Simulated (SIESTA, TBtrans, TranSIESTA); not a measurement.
# Transport through two Mo(100) faces with their outer planes 2.6 Å apart, first of a series, part 2 of 4

How does the conductance change along a series of junctions, the first being two Mo(100) faces with their outer planes 2.6 Å apart? The current runs along the third cell vector; the first and last atoms are layers of the leads.

SIESTA 5.4.2, TranSIESTA 5.4.2 and TBtrans 5.4.2; PBE, numerical atomic orbitals (SZP), PseudoDojo norm-conserving files converted to PSML; Green functions with half-infinite leads (the session's first sound run).

So far. Step 2 (Bulk run of the lead): SIESTA lists orbital radii in bohr. The longest on the lead's atoms, 7.78 bohr, is 4.12 Å, so two such orbitals overlap up to 8.23 Å; the nearest atoms of layers two apart are 8.21 Å apart. The projectors of the pseudopotentials let the Hamiltonian reach a little farther than the overlap.

**3. Self-consistent junction, 0 V, case gap 2.6 Å**

This step: PBE, numerical atomic orbitals (SZP), PseudoDojo norm-conserving files converted to PSML; open system by non-equilibrium Green functions (TranSIESTA 5.4.2).

Now the junction itself. A periodic cycle gives a start, then the density is found from Green functions with open boundaries, summed on a complex contour that starts below the deepest valence shell.

The input, DEV.fdf:

```
SystemLabel DEV
NumberOfAtoms 12
NumberOfSpecies 1
%block ChemicalSpeciesLabel
  1 42 Mo
%endblock ChemicalSpeciesLabel
LatticeConstant 1.0 Ang
%block LatticeVectors
  3.160000 0.000000 0.000000
  0.000000 3.160000 0.000000
  0.000000 0.000000 19.980000
%endblock LatticeVectors
AtomicCoordinatesFormat Ang
%block AtomicCoordinatesAndAtomicSpecies
  0.000000 0.000000 0.790000 1
  1.580000 1.580000 2.370000 1
  0.000000 0.000000 3.950000 1
  1.580000 1.580000 5.530000 1
  0.000000 0.000000 7.110000 1
  1.580000 1.580000 8.690000 1
  0.000000 0.000000 11.290000 1
  1.580000 1.580000 12.870000 1
  0.000000 0.000000 14.450000 1
  1.580000 1.580000 16.030000 1
  0.000000 0.000000 17.610000 1
  1.580000 1.580000 19.190000 1
%endblock AtomicCoordinatesAndAtomicSpecies
XC.Functional GGA
XC.Authors PBE
PAO.BasisSize SZP
PAO.EnergyShift 0.01 Ry
PAO.SplitNorm 0.15
Mesh.Cutoff 300 Ry
ElectronicTemperature 300 K
Spin non-polarized
MaxSCFIterations 200
SCF.MustConverge true
SCF.DM.Tolerance 0.002
SCF.H.Tolerance 0.03 eV
TS.SCF.DM.Tolerance 0.0001
TS.SCF.H.Tolerance 2.205e-04 Ry
SCF.Mixer.Method Pulay
SCF.Mixer.Weight 0.05
SCF.Mixer.History 10
WriteMullikenPop 1
%block kgrid.MonkhorstPack
  8 0 0 0.0
  0 8 0 0.0
  0 0 3 0.0
%endblock kgrid.MonkhorstPack
%block TS.Elecs
  Left
  Right
%endblock TS.Elecs
%block TS.Elec.Left
  HS ELEC.TSHS
  DM-init bulk
  chemical-potential Left
  semi-inf-direction -A3
  electrode-position 1
  bulk true
  Eta 0.0001 eV
  Out-of-core true
  tbt.Out-of-core false
%endblock TS.Elec.Left
%block TS.Elec.Right
  HS ELEC.TSHS
  DM-init bulk
  chemical-potential Right
  semi-inf-direction +A3
  electrode-position end -1
  bulk true
  Eta 0.0001 eV
  Out-of-core true
  tbt.Out-of-core false
%endblock TS.Elec.Right
%block TS.ChemPots
  Left
  Right
%endblock TS.ChemPots
%block TS.ChemPot.Left
  mu V/2
  contour.eq
    begin
      C-Left
      T-Left
    end
%endblock TS.ChemPot.Left
%block TS.Contour.C-Left
  part circle
  from -80.0 eV + V/2 to -10 kT + V/2
  points 40
  method g-legendre
%endblock TS.Contour.C-Left
%block TS.Contour.T-Left
  part tail
  from prev to inf
  points 10
  method g-fermi
%endblock TS.Contour.T-Left
%block TS.ChemPot.Right
  mu -V/2
  contour.eq
    begin
      C-Right
      T-Right
    end
%endblock TS.ChemPot.Right
%block TS.Contour.C-Right
  part circle
  from -80.0 eV - V/2 to -10 kT - V/2
  points 40
  method g-legendre
%endblock TS.Contour.C-Right
%block TS.Contour.T-Right
  part tail
  from prev to inf
  points 10
  method g-fermi
%endblock TS.Contour.T-Right
TS.Elecs.Neglect.Principal true
TS.Contours.Eq.Pole 2.5 eV
%block TS.Contours.nEq
  neq
%endblock TS.Contours.nEq
%block TS.Contour.nEq.neq
  part line
  from -|V|/2 - 5 kT to |V|/2 + 5 kT
  delta 0.02 eV
  method mid-rule
%endblock TS.Contour.nEq.neq
Diag.ParallelOverK true
SaveElectrostaticPotential true
DM.UseSaveDM true
SolutionMethod transiesta
TS.Voltage 0 eV
TS.SCF.dQ.Converge false
TS.Contours.nEq.Eta 0.005 eV
```

Started as:

```
OMP_NUM_THREADS=1 mpirun -n 4 siesta DEV.fdf > s0.scf0.out
```

The program printed:

```text
[set-up: chosen lines alone; mixer, timer, moment and ruler lines and repeats of a warning are left out throughout]
                           *  WELCOME TO SIESTA  *
reinit: Reading from file DEV.fdf
reinit: System Label: DEV
Semicore shell(s) with  8 electrons included in the valence for Mo
# WARNING: This information might be incomplete!
siesta: System type = bulk
initatomlists: Number of atoms, orbitals, and projectors:     12   156   216
redata: Spin configuration                          = none
redata: Mesh Cutoff                                 =   300.0000 Ry
redata: Max. number of SCF Iter                     =      200
Total number of electrons:   168.000000
siesta: k-grid: Number of k-points = 110
Electrode: Left has very few k-points in the semi-infinite direction, at least 20 is recommended.
ts: Voltage                                         =    0.0000 Volts
ts: Electronic temperature                          =  300.000000 K
ts: Solution method                                 =    BTD
ts:           >> Electrodes <<
ts: >> Left
ts:   Semi-infinite direction for electrode         = negative wrt. E3
ts:   Chemical shift                                =    0.000000 eV
ts:   Electronic temperature                        =  300.000000 K
ts:   Bulk H, S in electrode region                 =    T
ts: >> Right
ts:   Semi-infinite direction for electrode         = positive wrt. E3
ts:   Chemical shift                                =    0.000000 eV
ts:   Electronic temperature                        =  300.000000 K
ts:   Bulk H, S in electrode region                 =    T
ts:            >> Residual contour <<
ts:    Number of poles                              =   16
ts:          >> Equilibrium contour <<
 Left principal cell is extending out with 64 elements:
    Atom 4 connects with atom 1
    Orbital 46 connects with orbital 7
    Hamiltonian value: |H(46,5103)|@R=2 =  0.431E-06 eV
    Overlap          :  S(46,5103)|@R=2 = -0.528E-11
 Right principal cell is extending out with 64 elements:
    Atom 1 connects with atom 4
    Orbital 7 connects with orbital 46
    Hamiltonian value: |H(7,7690)|@R=-2 =  0.431E-06 eV
    Overlap          :  S(7,7690)|@R=-2 = -0.528E-11
Attempting to read DM, EDM from TSDE file... Failed...
Attempting to read DM from file... Failed...
transiesta: Initialization run using siesta
InitMesh: MESH = 36 x 36 x 216 = 279936
InitMesh: Mesh cutoff (required, used) =   300.000   323.012 Ry
[...]
iscf     Eharris(eV)        E_KS(eV)     FreeEng(eV)     dDmax    Ef(eV) dHmax(eV)
   scf:    1   -22861.666740   -22923.456565   -22923.473581  0.503224 -1.934329 16.601798
   scf:    2   -22876.420012   -22913.410933   -22913.427474  0.074702 -1.569903 50.505966
   scf:    3   -22930.701796   -22927.141076   -22927.157954  0.057205 -1.887801 12.569018
   scf:    4   -22933.770526   -22930.601959   -22930.616441  0.071597 -2.296464  8.751253
   scf:    5   -22935.344466   -22933.727298   -22933.749230  0.145716 -3.364748  5.835098
   scf:    6   -22929.105348   -22932.963809   -22932.984796  0.071488 -3.504752 12.337376
   scf:    7   -22912.340077   -22928.726926   -22928.749229  0.092502 -3.484713 25.148007
   scf:    8   -22934.975462   -22933.724262   -22933.751320  0.026135 -3.641666  4.754513
   scf:    9   -22931.570451   -22933.728943   -22933.752138  0.069480 -3.634725  9.059911
   scf:   10   -22934.691286   -22934.410181   -22934.433744  0.022152 -3.631989  2.629407
   scf:   11   -22934.353639   -22934.442828   -22934.465950  0.010134 -3.607788  1.461486
   scf:   12   -22934.344526   -22934.436367   -22934.459965  0.012247 -3.639668  1.922771
   scf:   13   -22934.449862   -22934.461735   -22934.484988  0.006628 -3.620950  0.362176
   scf:   14   -22934.462730   -22934.462399   -22934.485620  0.000453 -3.623282  0.180364
   scf:   15   -22934.461889   -22934.462799   -22934.486134  0.002022 -3.629150  0.174361
   scf:   16   -22934.458275   -22934.461848   -22934.485158  0.001357 -3.628271  0.397692
   scf:   17   -22934.463234   -22934.463064   -22934.486394  0.000886 -3.629552  0.035192
   scf:   18   -22934.463070   -22934.463070   -22934.486401  0.000062 -3.630017  0.009792
SCF Convergence by DM+H criterion
max |DM_out - DM_in|         :     0.0000621115
max |H_out - H_in|      (eV) :     0.0097920503
SCF cycle converged after 18 iterations
[...]
*  WELCOME TO TRANSIESTA  *
[...]
transiesta: Initializing bulk DM in electrodes.
[...]
transiesta: Charge distribution, target =    168.00000
Total charge                  [Q]  :    168.03776
Device                        [D]  :     55.00430
Left                          [E1] :    54.92094
Left                 / device [C1] :     1.05626
Right                         [E2] :    54.92094
Right                / device [C2] :     1.05626
Other                         [O]  :      1.07906
Excess charge                [dQ]  :  3.77643E-02
ts-q:         D        E1        C1        E2        C2         dQ
ts-q:    55.036    54.921     0.658    54.921     0.657 -0.728E+00
[...]
iscf     Eharris(eV)        E_KS(eV)     FreeEng(eV)     dDmax    Ef(eV) dHmax(eV)
ts-scf:    1   -29560.758914   -29580.173494   -29580.173494  0.055452 -3.630017 10.074077
ts-q:    57.113    54.921     1.637    54.921     1.637  0.331E+01
ts-scf:    2   -29479.359173   -29613.431394   -29613.431394  0.185027 -3.630017 56.656868
ts-q:    55.012    54.921     1.372    54.921     1.372  0.676E+00
[... further lines left out ...]
ts-q:    55.021    54.921     1.062    54.921     1.062  0.661E-01
ts-scf:    7   -29601.270050   -29595.346464   -29595.346464  0.018497 -3.630017  1.003356
ts-q:    55.020    54.921     0.976    54.921     0.976 -0.108E+00
ts-scf:    8   -29586.575389   -29591.078271   -29591.078271  0.007405 -3.630017  1.348263
ts-q:    55.007    54.921     1.049    54.921     1.047  0.245E-01
ts-scf:    9   -29597.277167   -29594.201018   -29594.201018  0.007802 -3.630017  0.331979
ts-q:    55.018    54.921     1.078    54.921     1.079  0.959E-01
ts-scf:   10   -29596.081601   -29595.170141   -29595.170141  0.004358 -3.630017  1.304295
ts-q:    55.019    54.921     1.048    54.921     1.050  0.381E-01
ts-scf:   11   -29592.752201   -29593.958424   -29593.958424  0.003876 -3.630017  0.613544
ts-q:    55.011    54.921     1.028    54.921     1.027 -0.135E-01
ts-scf:   12   -29592.567555   -29593.271838   -29593.271838  0.003019 -3.630017  0.183643
ts-q:    55.013    54.921     1.033    54.921     1.034  0.407E-03
ts-scf:   13   -29593.550784   -29593.410811   -29593.410811  0.000944 -3.630017  0.037857
ts-q:    55.011    54.921     1.042    54.921     1.042  0.159E-01
ts-scf:   14   -29594.184083   -29593.797823   -29593.797823  0.000797 -3.630017  0.219980
ts-q:    55.011    54.921     1.034    54.921     1.034 -0.431E-03
ts-scf:   15   -29593.103071   -29593.451704   -29593.451704  0.000938 -3.630017  0.001932
ts-q:    55.011    54.921     1.033    54.921     1.033 -0.130E-02
ts-scf:   16   -29593.423029   -29593.437421   -29593.437421  0.000053 -3.630017  0.010696
ts-q:    55.011    54.921     1.034    54.921     1.034 -0.803E-03
ts-scf:   17   -29593.470614   -29593.453988   -29593.453988  0.000076 -3.630017  0.004588
ts-q:    55.011    54.921     1.034    54.921     1.034 -0.514E-03
ts-scf:   18   -29593.468160   -29593.461057   -29593.461057  0.000018 -3.630017  0.000612
SCF Convergence by DM+H criterion
max |DM_out - DM_in|         :     0.0000183650
max |H_out - H_in|      (eV) :     0.0006118113
     Q(TS) - Q(dev)          :    -0.0005143286
SCF cycle converged after 18 iterations
[...]
siesta: E_KS(eV) =           -22934.2353
[...]
Max    1.457843    constrained
[...]
Max    1.457843    constrained
[...]
transiesta: Charge distribution, target =    168.00000
Total charge                  [Q]  :    167.99949
Device                        [D]  :     55.01122
Left                          [E1] :    54.92094
Left                 / device [C1] :     1.03367
Right                         [E2] :    54.92094
Right                / device [C2] :     1.03366
Other                         [O]  :      1.07906
Excess charge                [dQ]  : -5.14329E-04
[...]
siesta: Final energy (eV):
siesta:  Band Struct. =   -4812.417931
siesta:       Kinetic =    7227.906908
siesta:       Hartree =    4011.626302
siesta:         Edftu =       0.000000
siesta:       Eso     =       0.000000
siesta:    Ext. field =       0.000000
siesta:         Exch. =   -3096.251749
siesta:         Corr. =    -257.794165
siesta:     Bulk bias =       0.000000
siesta:   Exch.-corr. =   -3354.045914
siesta:  Ion-electron =  -16585.886180
siesta:       Ion-ion =  -14233.836431
siesta:       Ekinion =       0.000000
siesta: D3 dispersion =       0.000000
siesta:         Total =  -22934.235316
ts:         E-dN  =       0.000000
ts:     Band Stru =   -1591.683836
ts:       Kinetic =    2418.537069
ts:      Ion-elec =  -18435.742083
ts:         Total =  -29593.461057
siesta:         Fermi =      -3.630017
siesta: Atomic forces (eV/Ang):
siesta:      1    0.000000   -0.000000    0.000562
siesta:      2   -0.000000   -0.000000   -0.055147
siesta:      3   -0.000000    0.000000    0.104212
siesta:      4    0.000000   -0.000000   -0.129152
siesta:      5   -0.000000   -0.000000    0.982575
siesta:      6    0.000000   -0.000000    1.457811
siesta:      7    0.000000   -0.000000   -1.457843
siesta:      8   -0.000000   -0.000000   -0.982700
siesta:      9    0.000000   -0.000000    0.129133
siesta:     10   -0.000000    0.000000   -0.104121
siesta:     11    0.000000   -0.000000    0.055187
siesta:     12    0.000000   -0.000000   -0.000518
siesta: ----------------------------------------
siesta:    Tot   -0.000000    0.000000    0.000000
[...]
WARNING: BASIS_ENTHALPY and BASIS_HARRIS_ENTHALPY files are deprecated. They will be removed in future releases.
[...]
Mulliken Atomic Populations:
Atom #   charge [q] valence [e]  Species
     1     0.000002   13.999998  Mo
     2     0.001325   13.998675  Mo
     3     0.005094   13.994906  Mo
     4     0.016273   13.983727  Mo
     5     0.036235   13.963765  Mo
     6    -0.058678   14.058678  Mo
     7    -0.058674   14.058674  Mo
     8     0.036237   13.963763  Mo
     9     0.016276   13.983724  Mo
    10     0.005096   13.994904  Mo
    11     0.001325   13.998675  Mo
    12     0.000002   13.999998  Mo
--------------------
 Total     0.000514
[...]
Job completed
Job completed
```

Run time: 1.8 min. Hardware: 4 MPI ranks of Intel Xeon at 2.70GHz, shared host; peak memory 0.9 GiB.

Numbers from this step:

```
orbitals                         : 156
excess charge of the open region : -5.14e-4 e
```

The potential energy less E_F, planar mean oscillates, so the rows of the table below give means over windows of 1.57 Å about each position, cut where the curve ends. Its maxima inside the range that stand out by 2 % of the span (Å: eV): 1.6: -7.93, 3.1: -7.94, 4.7: -7.96, 6.3: -8.05, 7.9: -7.70, 10.0: 1.88, 12.1: -7.70, 13.7: -8.05, 15.3: -7.96, 16.8: -7.94, 18.4: -7.93. Its minima: 0.8: -27.8, 2.4: -27.9, 4.0: -27.9, 5.5: -28.0, 7.1: -27.9, 8.7: -27.3, 11.3: -27.3, 12.9: -27.9, 14.4: -28.0, 16.0: -27.9, 17.6: -27.9, 19.1: -27.8.

Electrostatic, planar mean. The potential energy less E_F, planar mean by z; means over each step:

```tsv
z (Å)	potential energy less E_F, planar mean (eV)
0.79	-17.2
2.35	-17.2
3.92	-17.2
5.49	-17.2
7.06	-17.1
8.63	-15.9
10.20	-2.39
11.77	-16.6
13.34	-17.1
14.91	-17.1
16.48	-17.1
18.05	-17.1
19.62	-20.3
```

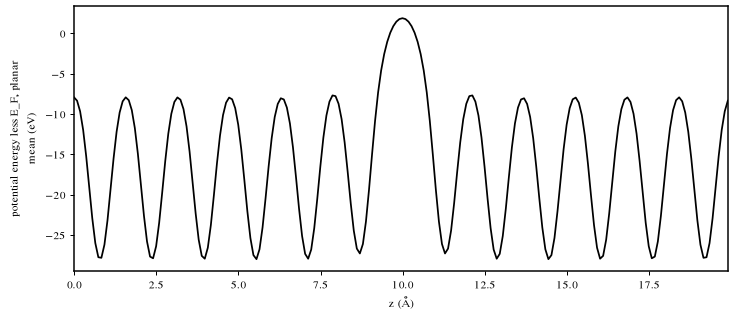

Potential energy less E_F, planar mean against z.

The open region is not held to a fixed charge; it ends 5.1e-4 electron under neutrality, which is small. The largest force on an atom between the electrode layers and over 3 Å from them is 1.5 eV/Å, so this geometry lies well off its minimum at this level.

**4. Transmission at zero bias, case gap 2.6 Å**

This step: PBE, numerical atomic orbitals (SZP), PseudoDojo norm-conserving files converted to PSML; open system by non-equilibrium Green functions (TBtrans 5.4.2).

With the Hamiltonian fixed, the transmission follows on an energy grid along the real axis; no further self-consistency is needed.

The input, TBT.fdf:

```
TS.Voltage 0 eV
%block TBT.k
  16 0 0 0.0
  0 16 0 0.0
  0 0 1 0.0
%endblock TBT.k
%block TBT.Contour.line
  from -1.02 eV to 1.02 eV
  delta 0.04 eV
  method mid-rule
%endblock TBT.Contour.line
TBT.T.Bulk true
TBT.DOS.Gf true
TBT.T.Eig 0
TBT.Elecs.Eta 0.0001 eV
%include DEV.fdf
```

Started as:

```
OMP_NUM_THREADS=1 mpirun -n 4 tbtrans TBT.fdf > s0.tbt0.out
```

The program printed:

```text
[set-up: chosen lines alone; mixer, timer, moment and ruler lines and repeats of a warning are left out throughout]
                           *  WELCOME TO TBtrans  *
reinit: Reading from file TBT.fdf
reinit: System Label: DEV
tbt: Number of transport k-points = 130
tbt: Electronic temperature (reference)             =  300.0000 K
tbt: No applied bias
tbt:           >> Electrodes <<
tbt: >> Left
tbt:   Chemical shift                               =    0.000000 eV
tbt:   Electronic temperature                       =  300.000000 K
tbt:   Electrode self-energy imaginary Eta          =  0.1000E-03 eV
tbt: >> Right
tbt:   Chemical shift                               =    0.000000 eV
tbt:   Electronic temperature                       =  300.000000 K
tbt:   Electrode self-energy imaginary Eta          =  0.1000E-03 eV
ts:              >> TBtrans contour <<
 Left principal cell is extending out with 64 elements:
    Atom 4 connects with atom 1
    Orbital 46 connects with orbital 7
    Hamiltonian value: |H(46,5103)|@R=2 =  0.431E-06 eV
    Overlap          :  S(46,5103)|@R=2 = -0.528E-11
 Right principal cell is extending out with 64 elements:
    Atom 1 connects with atom 4
    Orbital 7 connects with orbital 46
    Hamiltonian value: |H(7,7690)|@R=-2 =  0.431E-06 eV
    Overlap          :  S(7,7690)|@R=-2 = -0.528E-11
Region (4): [A]-device
  [ 5 -- 8 ]
  [ 1 -- 4 ]
  [ 5 -- 8 ]
  [ 9 -- 12 ]
  [ 5 -- 8 ]
Region (2): [TRI] device region
tbt: [memory] sum of electrode and sparse: 3.959 MB
tbt: Estimated file size of DEV.TBT.nc: 4.030 MB
[...]
Currents (ensure entire Fermi function window):
Left -> Right, V [V] / I [A]:  0.00000     V /  0.00000     A
Left -> Right, V [V] / P [W]:  0.00000     V /  0.00000     W
```

It took 34 s on 4 MPI ranks; peak memory 0.19 GiB.

This step gave:

```
transmission at the Fermi level : 0.5767
open channels of the lead       : 1.695
conductance                     : 0.5735 G₀
conductance per area            : 4.45e14 S/m²
```

One spin. Transmission against energy, zero at the Fermi level:

```tsv
energy (eV)	transmission
-1.000	0.618
-0.920	0.587
-0.800	0.643
-0.720	0.581
-0.640	0.616
-0.600	0.607
-0.520	0.595
-0.440	0.652
-0.400	0.612
-0.320	0.596
-0.200	0.543
-0.120	0.556
0.000	0.577
0.120	0.583
0.200	0.553
0.320	0.528
0.400	0.562
0.440	0.593
0.480	0.577
0.600	0.548
0.720	0.566
0.800	0.582
0.880	0.648
1.000	0.616
```

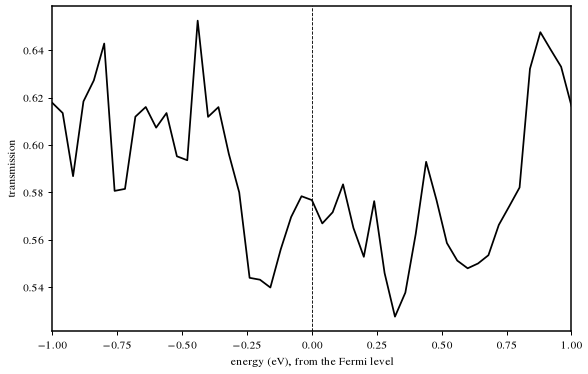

Transmission against energy.

At the mean Fermi level; k in fractions of b1, b2. Transmission by k, the first 40 of 130 rows:

```tsv
k1	k2	weight	t
-0.4375	0	0.007812	1.482
-0.375	0	0.007812	1.588
-0.3125	0	0.007812	0.194
-0.25	0	0.007812	0.2081
-0.1875	0	0.007812	0.2542
-0.125	0	0.007812	1.362
-0.0625	0	0.007812	1.386
0	0	0.003906	0.9348
0.5	0	0.003906	1.534
-0.4375	0.0625	0.007812	1.458
-0.375	0.0625	0.007812	1.485
-0.3125	0.0625	0.007812	0.2516
-0.25	0.0625	0.007812	0.2838
-0.1875	0.0625	0.007812	0.3044
-0.125	0.0625	0.007812	1.268
-0.0625	0.0625	0.007812	1.32
0	0.0625	0.007812	1.386
0.0625	0.0625	0.007812	1.32
0.125	0.0625	0.007812	1.268
0.1875	0.0625	0.007812	0.3044
0.25	0.0625	0.007812	0.2838
0.3125	0.0625	0.007812	0.2516
0.375	0.0625	0.007812	1.485
0.4375	0.0625	0.007812	1.458
0.5	0.0625	0.007812	1.503
-0.4375	0.125	0.007812	2.379
-0.375	0.125	0.007812	0.8287
-0.3125	0.125	0.007812	5.89e-7
-0.25	0.125	0.007812	0.3525
-0.1875	0.125	0.007812	0.4351
-0.125	0.125	0.007812	0.8792
-0.0625	0.125	0.007812	1.268
0	0.125	0.007812	1.362
0.0625	0.125	0.007812	1.268
0.125	0.125	0.007812	0.8792
0.1875	0.125	0.007812	0.4351
0.25	0.125	0.007812	0.3525
0.3125	0.125	0.007812	5.89e-7
0.375	0.125	0.007812	0.8287
0.4375	0.125	0.007812	2.379
```

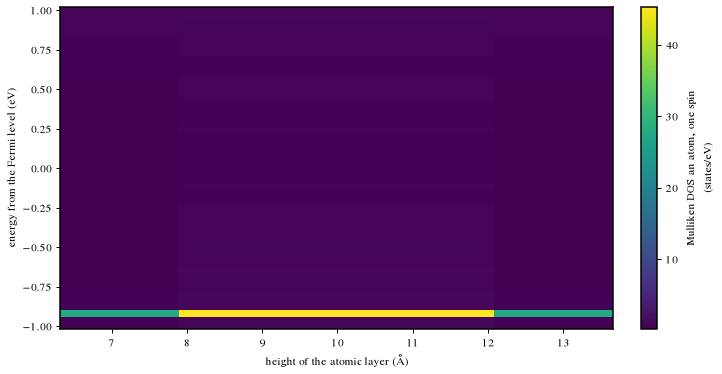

Mulliken DOS an atom, one spin over height of the atomic layer and energy from the Fermi level.

One spin. Table of open channels of the lead by energy, zero at the Fermi level:

```tsv
energy (eV)	open channels of the lead
-1.000	1.82
-0.920	1.79
-0.800	1.76
-0.720	1.66
-0.600	1.63
-0.520	1.59
-0.400	1.57
-0.320	1.57
-0.200	1.57
-0.120	1.63
0.000	1.69
0.120	1.74
0.200	1.71
0.320	1.99
0.400	2.19
0.480	2.35
0.600	2.40
0.720	2.51
0.800	2.55
0.880	2.88
1.000	2.90
```

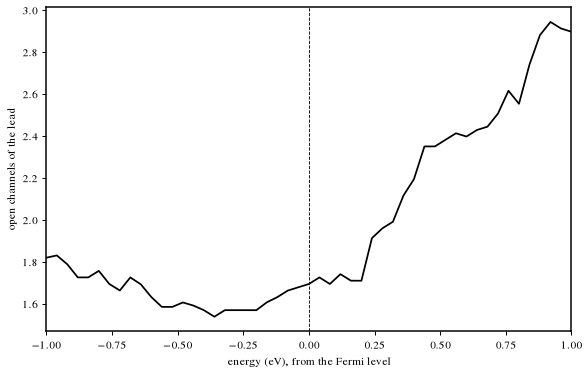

Open channels of the lead, plotted against energy.

The conductance is 0.573 G0. By hand: With G0 = 2e²/h = 77.48 µS, G = 0.573 × 77.48 µS = 44.4 µS, a resistance of 22.5 kΩ a cell. Per area that is a resistance of 0.00225 Ω µm², or 1.49 fΩ m² once the contact resistance of the lead's 1.695 channels (thermal mean) is taken off.

[end of part 2 of 4]

[Logs are printed without paths, hosts, clocks, repeated set-up lines and the standing remarks that a program may print on its own settings, such as how far it seeks lower states.]

[Hosts, paths, dates, database ids (printed as entryN), source tags and the programs' standing remarks are cut or masked in the printed files.]

[The hand estimate by Mott's formula is printed only where it lies within 25 % of the full integral.]
